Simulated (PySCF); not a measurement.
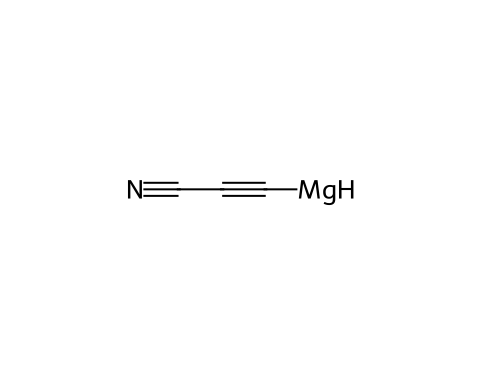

Structural formula above. Computed geometry: PBE0-D3(BJ)/def2-SVP optimisation. No frequency run is at hand to confirm it as a minimum.

What does the molecule look like in three dimensions?

It has 6 atoms: 3 carbon, 1 hydrogen, 1 magnesium and 1 nitrogen (C₃HMgN). SMILES: `N#CC#[C][MgH]`. Among its groups: nitrile, alkyne. The point group is C∞v. All atoms lie on one line. Coordination: 3 C linear; 1 Mg linear.

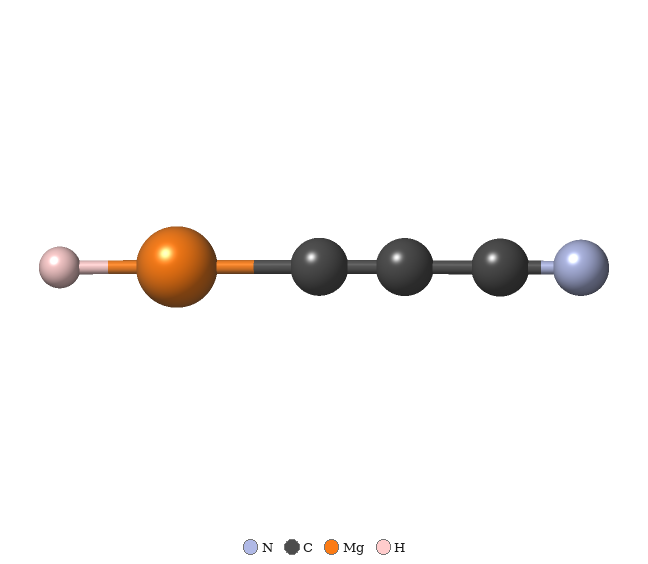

Cost: the PBE0-D3(BJ)/def2-SVP geometry optimisation behind this (6 atoms in its input) took 11 s on one thread of Intel Xeon 6975P-C, with a peak memory of 0.33 GiB. The host was shared with other jobs, which can slow a run.
